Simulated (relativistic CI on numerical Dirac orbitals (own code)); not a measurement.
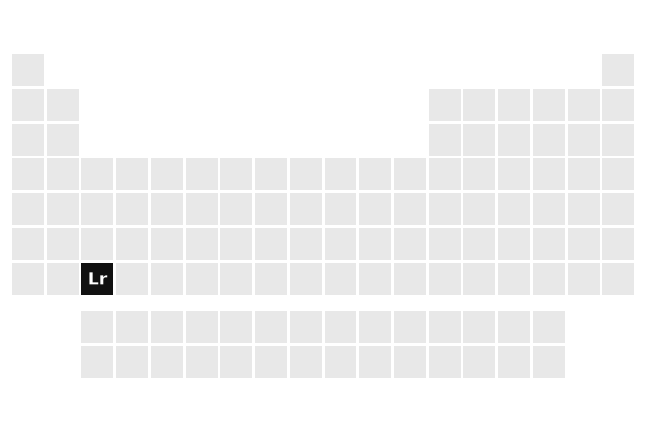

Fig. 1: The place of lawrencium in the periodic table.

## Lr: relativistic CI calculation

System: Lr.
Method: Dirac-Coulomb-Breit CI, KLI orbitals optimised for each configuration, model QED (radiative potential, 1s self-energy scaled to tabulated hydrogen-like ionisation energies), numerical settings as typed (relativistic CI on numerical Dirac orbitals, in-house).

**Input**
```
atom Lr  Z=103  charge=0  electrons=103
nucleus A=266  rms_radius_fm=5.9465
hamiltonian dirac-coulomb  breit=on  qed=on  c_scale=0.4
orbitals kli  potential=per-configuration
slater_scale 1
correlation none
mixing on
grid step=0.0125 r_max=393.8
scf mixing=0.4 start=green max_iterations=61 tolerance=2e-08 node_fill=0.05
configurations
  [Rn] 5f14 7s2 7p
  [Rn] 5f14 7s2 7d
  [Rn] 5f14 7s2 8s
end
```

Hardware: 1 CPU thread, shared host.

Launched within a batch (the task file carries these settings):
```bash
python <driver script> task.json out
```

The program writes its results to a structured record and prints no log; tables and figures of this report are taken from that record.

**What the run reported**

- outcome: not converged

**Diagnosis**

This input holds a deliberate fault: speed of light. The run did not meet its convergence test, so its last values are not results. Caveats: SCF of 1s2 2s2 2p6 3s2 3p6 3d10 4s2 4p6 4d10 4f14 5s2 5p6 5d10 5f14 6s2 6p6 7s2 7p stopped: an orbital could not be found.
